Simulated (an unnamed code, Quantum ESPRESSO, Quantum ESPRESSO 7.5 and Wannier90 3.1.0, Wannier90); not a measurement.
## straight Pb chain, spacing 3.13 Å: Wannier functions and conductance

Wanted: localised orbitals and the quantum conductance of this wire: straight Pb chain, spacing 3.13 Å.

Calculated with Quantum ESPRESSO 7.5 and Wannier90 3.1.0; plane-wave DFT, LDA, GBRV ultrasoft pseudopotentials (cross-check by the unnamed code with PAW datasets).

## (1) The starting structure

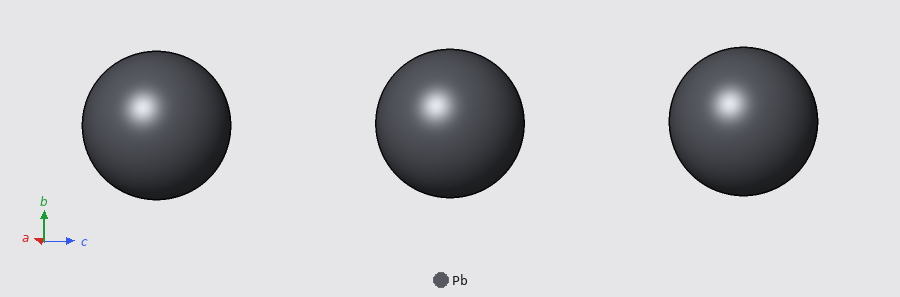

The starting structure, seen from the side, with the c axis across the page (lead dark grey). 1×1×2 cells are drawn. Some periodic images of atoms are drawn too.

The cell holds 1 atom: 1 Pb. Cell: a = 8.000 Å, b = 8.000 Å, c = 3.132 Å, α = 90.0°, β = 90.0°, γ = 90.0°. Vacuum lies along a and b. The structure's axis is c.

## (2) Ground state

The input, scf.in:

```
&control
  prefix = 'scf'
  outdir = './out'
  pseudo_dir = './pseudo'
  calculation = 'scf'
  tprnfor = .true.
/
&system
  ibrav = 0
  nat = 1
  ntyp = 1
  ecutwfc = 34
  ecutrho = 170
  occupations = 'smearing'
  smearing = 'mv'
  degauss = 0.005
/
&electrons
  conv_thr = 1e-07
  mixing_beta = 0.4
  electron_maxstep = 120
  mixing_mode = 'local-TF'
/
ATOMIC_SPECIES
  Pb  207.2000  pb_lda_v1.uspp.F.UPF
CELL_PARAMETERS angstrom
  8.00000000000000 0.00000000000000 0.00000000000000
  0.00000000000000 8.00000000000000 0.00000000000000
  0.00000000000000 0.00000000000000 3.13200000000000
ATOMIC_POSITIONS crystal
  Pb  0.000000000000 0.000000000000 0.000000000000
K_POINTS automatic
  1 1 24 0 0 0
```

Command:

```console
$ OMP_NUM_THREADS=1 mpirun -n 4 pw.x -nk 2 -in scf.in > scf.out
```

The log of the run:

```text
Program PWSCF v.7.5 starts
[citation notice left out]

     Parallel version (MPI & OpenMP), running on       4 processor cores
     Number of MPI processes:                 4
     Threads/MPI process:                     1

     MPI processes distributed on     1 nodes
[...]
Current dimensions of program PWSCF are:
     Max number of different atomic species (ntypx) = 10
     Max number of k-points (npk) =  40000
     Max angular momentum in pseudopotentials (lmaxx) =  4
     Message from routine setup:
     using ibrav=0 with symmetry is DISCOURAGED, use correct ibrav instead

     K-points division:     npool     =       2
     R & G space division:  proc/nbgrp/npool/nimage =       2
     Subspace diagonalization in iterative solution of the eigenvalue problem:
     a serial algorithm will be used

     Parallelization info
     --------------------
     sticks:   dense  smooth     PW     G-vecs:    dense   smooth      PW
     Min        1546    1234    374                25334    18048    2935
     Max        1547    1235    375                25335    18049    2936
     Sum        3093    2469    749                50669    36097    5871

     Using Slab Decomposition

     bravais-lattice index     =            0
     lattice parameter (alat)  =      15.1178  a.u.
     unit-cell volume          =    1352.6902 (a.u.)^3
     number of atoms/cell      =            1
     number of atomic types    =            1
     number of electrons       =        14.00
     number of Kohn-Sham states=           11
     kinetic-energy cutoff     =      34.0000  Ry
     charge density cutoff     =     170.0000  Ry
     scf convergence threshold =      1.0E-07
     mixing beta               =       0.4000
     number of iterations used =            8  local-TF  mixing
     Exchange-correlation= SLA  PZ   NOGX NOGC
                           (   1   1   0   0   0   0   0)

     celldm(1)=  15.117809  celldm(2)=   0.000000  celldm(3)=   0.000000
     celldm(4)=   0.000000  celldm(5)=   0.000000  celldm(6)=   0.000000

     crystal axes: (cart. coord. in units of alat)
               a(1) = (   1.000000   0.000000   0.000000 )
               a(2) = (   0.000000   1.000000   0.000000 )
               a(3) = (   0.000000   0.000000   0.391500 )

     reciprocal axes: (cart. coord. in units 2 pi/alat)
               b(1) = (  1.000000  0.000000  0.000000 )
               b(2) = (  0.000000  1.000000  0.000000 )
               b(3) = (  0.000000  0.000000  2.554278 )

     PseudoPot. # 1 for Pb read from file:
     ./pseudo/pb_lda_v1.uspp.F.UPF
     Pseudo is Ultrasoft + core correction, Zval = 14.0
     Generated by new atomic code, or converted to UPF format
     Using radial grid of  899 points,  6 beta functions with:
                l(1) =   0
                l(2) =   0
                l(3) =   1
                l(4) =   1
                l(5) =   2
                l(6) =   2
     Q(r) pseudized with  6 coefficients,  rinner =    1.000   1.000   1.000
                                                       1.000   1.000

     atomic species   valence    mass     pseudopotential
     Pb               14.00   207.20000     Pb( 1.00)

     16 Sym. Ops., with inversion, found

   Cartesian axes

     site n.     atom                  positions (alat units)
         1        Pb     tau(   1) = (   0.0000000   0.0000000   0.0000000  )

     number of k points=    13  Marzari-Vanderbilt smearing, width (Ry)=  0.0050
                       cart. coord. in units 2pi/alat
        k(    1) = (   0.0000000   0.0000000   0.0000000), wk =   0.0833333
        k(    2) = (   0.0000000   0.0000000   0.1064283), wk =   0.1666667
        k(    3) = (   0.0000000   0.0000000   0.2128565), wk =   0.1666667
        k(    4) = (   0.0000000   0.0000000   0.3192848), wk =   0.1666667
        k(    5) = (   0.0000000   0.0000000   0.4257131), wk =   0.1666667
        k(    6) = (   0.0000000   0.0000000   0.5321413), wk =   0.1666667
        k(    7) = (   0.0000000   0.0000000   0.6385696), wk =   0.1666667
        k(    8) = (   0.0000000   0.0000000   0.7449979), wk =   0.1666667
        k(    9) = (   0.0000000   0.0000000   0.8514261), wk =   0.1666667
        k(   10) = (   0.0000000   0.0000000   0.9578544), wk =   0.1666667
[...]
k(   13) = (   0.0000000   0.0000000  -1.2771392), wk =   0.0833333

     Dense  grid:    50669 G-vectors     FFT dimensions: (  64,  64,  25)

     Smooth grid:    36097 G-vectors     FFT dimensions: (  60,  60,  24)

     Estimated max dynamical RAM per process >      55.19 MB

     Estimated total dynamical RAM >     208.37 MB

     Check: negative core charge=   -0.000002

     Initial potential from superposition of free atoms

     starting charge      13.9982, renormalised to      14.0000

     negative rho (up, down):  1.594E-02 0.000E+00
     Starting wfcs are    9 randomized atomic wfcs +    2 random wfcs

     total cpu time spent up to now is        1.3 secs

     per-process dynamical memory:    21.4 Mb

     Self-consistent Calculation

     iteration #  1     ecut=    34.00 Ry     beta= 0.40
     Davidson diagonalization with overlap
     ethr =  1.00E-02,  avg # of iterations =  7.6

     Threshold (ethr) on eigenvalues was too large:
     Diagonalizing with lowered threshold

     Davidson diagonalization with overlap
     ethr =  7.63E-05,  avg # of iterations =  6.4

     negative rho (up, down):  1.573E-02 0.000E+00

     total cpu time spent up to now is        2.9 secs

     total energy              =    -163.89594277 Ry
     estimated scf accuracy    <       0.01117868 Ry

     iteration #  2     ecut=    34.00 Ry     beta= 0.40
[...]
negative rho (up, down):  1.567E-02 0.000E+00

[...]
total energy              =    -163.89490862 Ry
     estimated scf accuracy    <       0.00372906 Ry

     iteration #  3     ecut=    34.00 Ry     beta= 0.40
[...]
negative rho (up, down):  1.574E-02 0.000E+00

[...]
total energy              =    -163.89517460 Ry
     estimated scf accuracy    <       0.00035479 Ry

     iteration #  4     ecut=    34.00 Ry     beta= 0.40
[...]
negative rho (up, down):  1.628E-02 0.000E+00

[...]
total energy              =    -163.89522722 Ry
     estimated scf accuracy    <       0.00008452 Ry

     iteration #  5     ecut=    34.00 Ry     beta= 0.40
[...]
negative rho (up, down):  1.655E-02 0.000E+00

[...]
total energy              =    -163.89524080 Ry
     estimated scf accuracy    <       0.00000791 Ry

     iteration #  6     ecut=    34.00 Ry     beta= 0.40
[...]
negative rho (up, down):  1.659E-02 0.000E+00

[...]
total energy              =    -163.89524267 Ry
     estimated scf accuracy    <       0.00000536 Ry

     iteration #  7     ecut=    34.00 Ry     beta= 0.40
[...]
negative rho (up, down):  1.660E-02 0.000E+00

[...]
total energy              =    -163.89524268 Ry
     estimated scf accuracy    <       0.00000076 Ry

     iteration #  8     ecut=    34.00 Ry     beta= 0.40
[...]
negative rho (up, down):  1.661E-02 0.000E+00

[...]
End of self-consistent calculation

          k = 0.0000 0.0000 0.0000 (  4551 PWs)   bands (ev):

   -19.2330 -18.9163 -18.9159 -18.7527 -18.7527 -11.2260  -2.4883  -2.4883
     0.9258   2.3346   3.5691

          k = 0.0000 0.0000 0.1064 (  4535 PWs)   bands (ev):

   -19.2221 -18.9159 -18.9155 -18.7568 -18.7568 -11.2009  -2.4585  -2.4585
     0.9510   2.3606   3.5945

          k = 0.0000 0.0000 0.2129 (  4499 PWs)   bands (ev):

   -19.1902 -18.9145 -18.9141 -18.7689 -18.7689 -11.1253  -2.3699  -2.3699
     1.0263   2.4384   3.6699

          k = 0.0000 0.0000 0.3193 (  4527 PWs)   bands (ev):

   -19.1394 -18.9124 -18.9120 -18.7880 -18.7880 -10.9988  -2.2239  -2.2239
     1.1491   2.5682   3.5630

          k = 0.0000 0.0000 0.4257 (  4515 PWs)   bands (ev):

   -19.0730 -18.9097 -18.9093 -18.8128 -18.8128 -10.8210  -2.0234  -2.0234
     1.3044   2.4618   2.7499

          k = 0.0000 0.0000 0.5321 (  4515 PWs)   bands (ev):

   -18.9957 -18.9065 -18.9061 -18.8414 -18.8414 -10.5918  -1.7725  -1.7725
     1.1476   1.7200   2.9836

[...]
the Fermi energy is    -1.9911 ev

!    total energy              =    -163.89524284 Ry
     estimated scf accuracy    <       0.00000006 Ry
     smearing contrib. (-TS)   =      -0.00014527 Ry
     internal energy E=F+TS    =    -163.89509756 Ry

     The total energy is F=E-TS. E is the sum of the following terms:
     one-electron contribution =    -145.21806026 Ry
     hartree contribution      =      76.61136170 Ry
     xc contribution           =     -62.92137125 Ry
     ewald contribution        =     -32.36702775 Ry

     convergence has been achieved in   8 iterations

     negative rho (up, down):  1.661E-02 0.000E+00

     Forces acting on atoms (cartesian axes, Ry/au):

     atom    1 type  1   force =     0.00000000    0.00000000    0.00000000

     Total force =     0.000000     Total SCF correction =     0.000000

[...]
=------------------------------------------------------------------------------=
   JOB DONE.
=------------------------------------------------------------------------------=
```

The job ended after 10 s (4 MPI ranks of Intel Xeon at 2.70GHz, shared host; peak memory 0.33 GiB).

This step gave:

```
free energy  : -2229.9084 eV
Fermi energy : -1.991 eV
```

The program's own clock; routines nest. Time by routine:

```tsv
routine	wall time (s)	calls
PWSCF	9.12	1
electrons	7.64	1
c_bands	3.63	9
cegterg	3.32	63
h_psi	2.86	304
fftw	2.75	4335
vloc_psi	2.66	304
mix_rho	1.73	9
sum_band	1.53	9
ffts	1.17	793
init_run	1.16	1
newd	0.74	9
potinit	0.46	1
interpolate	0.46	9
```

The run needed 8 iterations to bring the estimated error under 1e-07 Ry.

## (3) Full uniform mesh without symmetry, with diagonalization = david

A first try, with the settings that serve most slabs.

The input, nscf.try.in:

```
&control
  prefix = 'nscf'
  outdir = './out'
  pseudo_dir = './pseudo'
  calculation = 'nscf'
/
&system
  ibrav = 0
  nat = 1
  ntyp = 1
  ecutwfc = 34
  ecutrho = 170
  occupations = 'smearing'
  smearing = 'mv'
  degauss = 0.005
  nosym = .true.
  noinv = .true.
  nbnd = 17
/
&electrons
  conv_thr = 1e-09
  mixing_beta = 0.4
  electron_maxstep = 120
  mixing_mode = 'local-TF'
  diago_full_acc = .true.
/
ATOMIC_SPECIES
  Pb  207.2000  pb_lda_v1.uspp.F.UPF
CELL_PARAMETERS angstrom
  8.00000000000000 0.00000000000000 0.00000000000000
  0.00000000000000 8.00000000000000 0.00000000000000
  0.00000000000000 0.00000000000000 3.13200000000000
ATOMIC_POSITIONS crystal
  Pb  0.000000000000 0.000000000000 0.000000000000
K_POINTS crystal
12
  0.0000000000 0.0000000000 0.0000000000 0.0833333333
  0.0000000000 0.0000000000 0.0833333333 0.0833333333
  0.0000000000 0.0000000000 0.1666666667 0.0833333333
  0.0000000000 0.0000000000 0.2500000000 0.0833333333
  0.0000000000 0.0000000000 0.3333333333 0.0833333333
  0.0000000000 0.0000000000 0.4166666667 0.0833333333
  0.0000000000 0.0000000000 0.5000000000 0.0833333333
  0.0000000000 0.0000000000 0.5833333333 0.0833333333
  0.0000000000 0.0000000000 0.6666666667 0.0833333333
  0.0000000000 0.0000000000 0.7500000000 0.0833333333
  0.0000000000 0.0000000000 0.8333333333 0.0833333333
  0.0000000000 0.0000000000 0.9166666667 0.0833333333
```

Command:

```console
$ cp -r out/scf.save out/nscf.save
$ cp out/scf.xml out/nscf.xml
$ OMP_NUM_THREADS=1 mpirun -n 4 pw.x -nk 1 -in nscf.try.in > nscf.try.out
```

The log of the run:

```text
[banner, memory and clock lines left out]
Program PWSCF v.7.5 starts

          URL

     Atomic positions and unit cell read from directory:
     ./out/nscf.save/

     bravais-lattice index     =            0
     lattice parameter (alat)  =      15.1178  a.u.
     unit-cell volume          =    1352.6902 (a.u.)^3
     number of atoms/cell      =            1
     number of atomic types    =            1
     number of electrons       =        14.00
     number of Kohn-Sham states=           17
     kinetic-energy cutoff     =      34.0000  Ry
     charge density cutoff     =     170.0000  Ry
     Exchange-correlation= SLA  PZ   NOGX NOGC
                           (   1   1   0   0   0   0   0)

     celldm(1)=  15.117809  celldm(2)=   0.000000  celldm(3)=   0.000000
     celldm(4)=   0.000000  celldm(5)=   0.000000  celldm(6)=   0.000000

     crystal axes: (cart. coord. in units of alat)
               a(1) = (   1.000000   0.000000   0.000000 )
               a(2) = (   0.000000   1.000000   0.000000 )
               a(3) = (   0.000000   0.000000   0.391500 )

     reciprocal axes: (cart. coord. in units 2 pi/alat)
               b(1) = (  1.000000  0.000000  0.000000 )
               b(2) = (  0.000000  1.000000  0.000000 )
               b(3) = (  0.000000  0.000000  2.554278 )

     PseudoPot. # 1 for Pb read from file:
     ./pseudo/pb_lda_v1.uspp.F.UPF
     Pseudo is Ultrasoft + core correction, Zval = 14.0
     Generated by new atomic code, or converted to UPF format
     Using radial grid of  899 points,  6 beta functions with:
                l(1) =   0
                l(2) =   0
                l(3) =   1
                l(4) =   1
                l(5) =   2
                l(6) =   2
     Q(r) pseudized with  6 coefficients,  rinner =    1.000   1.000   1.000
                                                       1.000   1.000

     atomic species   valence    mass     pseudopotential
     Pb               14.00   207.20000     Pb( 1.00)

     No symmetry found

   Cartesian axes

     site n.     atom                  positions (alat units)
         1        Pb     tau(   1) = (   0.0000000   0.0000000   0.0000000  )

     number of k points=    12  Marzari-Vanderbilt smearing, width (Ry)=  0.0050
                       cart. coord. in units 2pi/alat
        k(    1) = (   0.0000000   0.0000000   0.0000000), wk =   0.1666667
        k(    2) = (   0.0000000   0.0000000   0.2128565), wk =   0.1666667
        k(    3) = (   0.0000000   0.0000000   0.4257131), wk =   0.1666667
        k(    4) = (   0.0000000   0.0000000   0.6385696), wk =   0.1666667
        k(    5) = (   0.0000000   0.0000000   0.8514261), wk =   0.1666667
        k(    6) = (   0.0000000   0.0000000   1.0642827), wk =   0.1666667
        k(    7) = (   0.0000000   0.0000000   1.2771392), wk =   0.1666667
        k(    8) = (   0.0000000   0.0000000   1.4899957), wk =   0.1666667
        k(    9) = (   0.0000000   0.0000000   1.7028523), wk =   0.1666667
        k(   10) = (   0.0000000   0.0000000   1.9157088), wk =   0.1666667
        k(   11) = (   0.0000000   0.0000000   2.1285653), wk =   0.1666667
        k(   12) = (   0.0000000   0.0000000   2.3414219), wk =   0.1666667

     Dense  grid:    50669 G-vectors     FFT dimensions: (  64,  64,  25)

     Smooth grid:    36097 G-vectors     FFT dimensions: (  60,  60,  24)

     Check: negative core charge=   -0.000002

     The potential is recalculated from file :
     ./out/nscf.save/charge-density

     negative rho (up, down):  1.661E-02 0.000E+00
     Starting wfcs are    9 randomized atomic wfcs +    8 random wfcs

     Band Structure Calculation
     Davidson diagonalization with overlap

 %%%%%%%%%%%%%%%%%%%%%%%%%%%%%%%%%%%%%%%%%%%%%%%%%%%%%%%%%%%%%%%%%%%%%%%%%%%%%%
     Error in routine c_bands (1):
     too many bands are not converged
 %%%%%%%%%%%%%%%%%%%%%%%%%%%%%%%%%%%%%%%%%%%%%%%%%%%%%%%%%%%%%%%%%%%%%%%%%%%%%%

     stopping ...
[the rest left out]
```

The job ended after 10 s (4 MPI ranks; peak memory 0.22 GiB).

This try failed: “c_bands (1): too many bands are not converged”.

The message: “c_bands (1): too many bands are not converged”. The eigensolver gave up on the fixed potential; another solver (cg) or fewer empty bands usually gets past it.

## (4) Full uniform mesh without symmetry

The cure tried: the slower conjugate-gradient solver, band by band.

Wannier90 needs the states on a whole uniform mesh, listed point by point, without symmetry.

nscf.in, as its differences from the input of step 3:

```diff
@@ -25,2 +25,3 @@
   diago_full_acc = .true.
+  diagonalization = 'cg'
 /
```

Command:

```console
$ cp -r out/scf.save out/nscf.save
$ cp out/scf.xml out/nscf.xml
$ OMP_NUM_THREADS=1 mpirun -n 4 pw.x -nk 1 -in nscf.in > nscf.out
```

The log of the run:

```text
[banner, memory and clock lines left out]
Program PWSCF v.7.5 starts
[citation notice left out]

[...]
bravais-lattice index     =            0
     lattice parameter (alat)  =      15.1178  a.u.
     unit-cell volume          =    1352.6902 (a.u.)^3
     number of atoms/cell      =            1
     number of atomic types    =            1
     number of electrons       =        14.00
     number of Kohn-Sham states=           17
     kinetic-energy cutoff     =      34.0000  Ry
     charge density cutoff     =     170.0000  Ry
     Exchange-correlation= SLA  PZ   NOGX NOGC
                           (   1   1   0   0   0   0   0)

[...]
PseudoPot. # 1 for Pb read from file:
     ./pseudo/pb_lda_v1.uspp.F.UPF
     Pseudo is Ultrasoft + core correction, Zval = 14.0
     Generated by new atomic code, or converted to UPF format
     Using radial grid of  899 points,  6 beta functions with:
                l(1) =   0
                l(2) =   0
                l(3) =   1
                l(4) =   1
                l(5) =   2
                l(6) =   2
     Q(r) pseudized with  6 coefficients,  rinner =    1.000   1.000   1.000
                                                       1.000   1.000

     atomic species   valence    mass     pseudopotential
     Pb               14.00   207.20000     Pb( 1.00)

     No symmetry found

[...]
number of k points=    12  Marzari-Vanderbilt smearing, width (Ry)=  0.0050
[...]
Dense  grid:    50669 G-vectors     FFT dimensions: (  64,  64,  25)

     Smooth grid:    36097 G-vectors     FFT dimensions: (  60,  60,  24)

     Check: negative core charge=   -0.000002

     The potential is recalculated from file :
     ./out/nscf.save/charge-density

     negative rho (up, down):  1.661E-02 0.000E+00
     Starting wfcs are    9 randomized atomic wfcs +    8 random wfcs

     Band Structure Calculation
     CG style diagonalization

     ethr =  7.14E-12,  avg # of iterations = 42.9

     End of band structure calculation

          k = 0.0000 0.0000 0.0000 (  4551 PWs)   bands (ev):

   -19.2288 -18.9126 -18.9122 -18.7486 -18.7486 -11.2237  -2.4870  -2.4870
     0.9261   2.3347   3.5695   3.9757   3.9757   4.3569   5.0530   5.9387
     6.7028

          k = 0.0000 0.0000 0.2129 (  4499 PWs)   bands (ev):

   -19.1860 -18.9108 -18.9104 -18.7647 -18.7647 -11.1230  -2.3686  -2.3686
     1.0266   2.4386   3.6703   4.0819   4.0819   4.3996   4.7257   5.0683
     6.8052

[...]
the Fermi energy is    -1.9898 ev
     (compare with:    -1.9911 eV, computed in scf)

[...]
```

Elapsed: 11 s, on 4 MPI ranks; peak memory 0.21 GiB.

Read from the output:

| Property | Result |
| --- | --- |
| Fermi energy | -1.990 eV |

The program's own clock; routines nest. Time by routine:

```tsv
routine	wall time (s)	calls
PWSCF	10.07	1
electrons	8.95	1
c_bands	8.95	1
ccgdiagg	8.27	48
h_psi	7.06	7944
hs_1psi	6.65	7896
vloc_psi	6.11	7944
fftw	5.6	17424
init_run	0.86	1
calbec	0.82	15840
wfcrot	0.66	48
h_psi:calbec	0.59	7944
potinit	0.44	1
interpolate	0.42	1
```

(Part 1 of 5 ends here.)

[Logs are printed without paths, hosts, clocks, repeated set-up lines and the standing remarks that a program may print on its own settings, such as how far it seeks lower states.]

[Hosts, paths, dates, database ids (printed as entryN), source tags and the programs' standing remarks are cut or masked in the printed files.]

[Maps of the electrostatic potential energy from the unnamed code leave out the sawtooth potential of an applied field or a dipole correction, so their vacuum need not be flat; planar profiles and work functions include it.]
